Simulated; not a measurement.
# W/GaN/HfC, plane by plane

A film of GaN between W and HfC, with empty space beyond the electrodes. The atoms were relaxed with PBE.

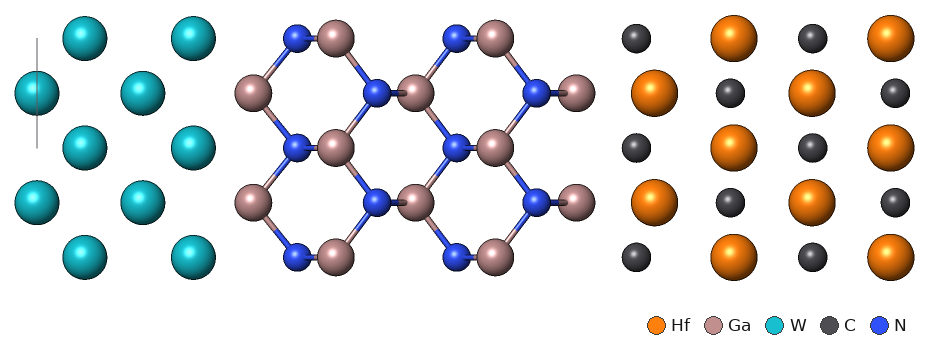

GaN has the zinc-blende structure here. Left to right the picture shows four planes of W, nine planes that each hold Ga or N, and four planes of HfC. From its first to its last plane the GaN film measures 9.36 Å. Next to it the electrodes' nearest planes stand 1.74 Å away on the left and 2.00 Å on the right. To share one net in the plane, the materials are stretched (+) or compressed (−) along the interface: GaN by −1.5 % and HfC by −3.6 %.

| plane | atoms | distance to the next (Å) |
| --- | --- | --- |
| 1 | 1 W | 1.39 |
| 2 | 1 W | 1.68 |
| 3 | 1 W | 1.47 |
| 4 | 1 W | 1.74 |
| 5 | 1 Ga | 1.27 |
| 6 | 1 N | 1.12 |
| 7 | 1 Ga | 1.19 |
| 8 | 1 N | 1.12 |
| 9 | 1 Ga | 1.19 |
| 10 | 1 N | 1.12 |
| 11 | 1 Ga | 1.20 |
| 12 | 1 N | 1.16 |
| 13 | 1 Ga | 2.00 |
| 14 | 1 C and 1 Hf | 2.51 |
| 15 | 1 C and 1 Hf | 2.32 |
| 16 | 1 C and 1 Hf | 2.34 |
| 17 | 1 C and 1 Hf |  |

The run (relaxation of atoms, PBE, Hf4Ga5W4C4N4, 21 atoms, k-mesh 8×8×1, cutoff 420 eV) took 7.7 min on 4 threads of Arm Neoverse V2, shared host.
